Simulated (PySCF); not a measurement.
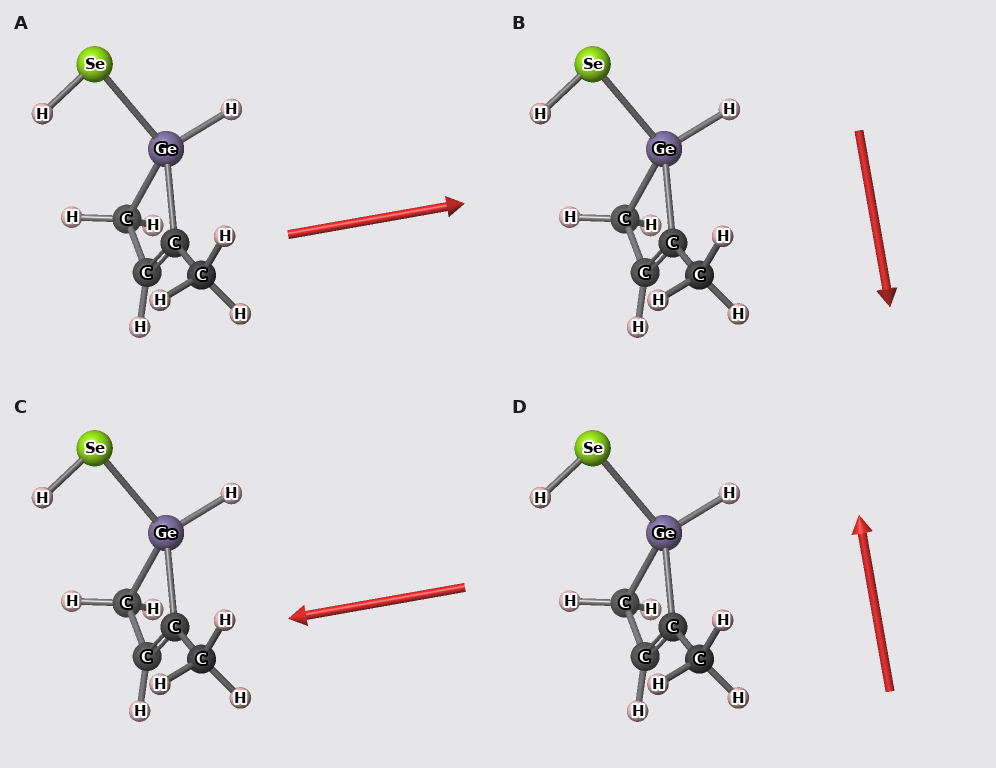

The same molecule four times, each with an arrow. Computed geometry: GFN2-xTB optimisation. No frequency run is at hand to confirm it as a minimum. Method: ωB97X-D/def2-SVPD, gas phase (PySCF 2.14.0).

Which arrow points along the dipole moment, from the negative to the positive end?

B. The dipole moment is 1.68 D.

The geometry is semi-empirical. Around Ge, Se such bond lengths and angles can be off by a tenth of an ångström or more and by several degrees, and values that hang on the shape move with them.

The TDDFT wB97X-D/def2-SVPD run behind this (14 atoms in its input) took 1.8 min on one thread of Arm Neoverse N1, with a peak memory of 0.98 GiB. The host was shared, so the time is rough.
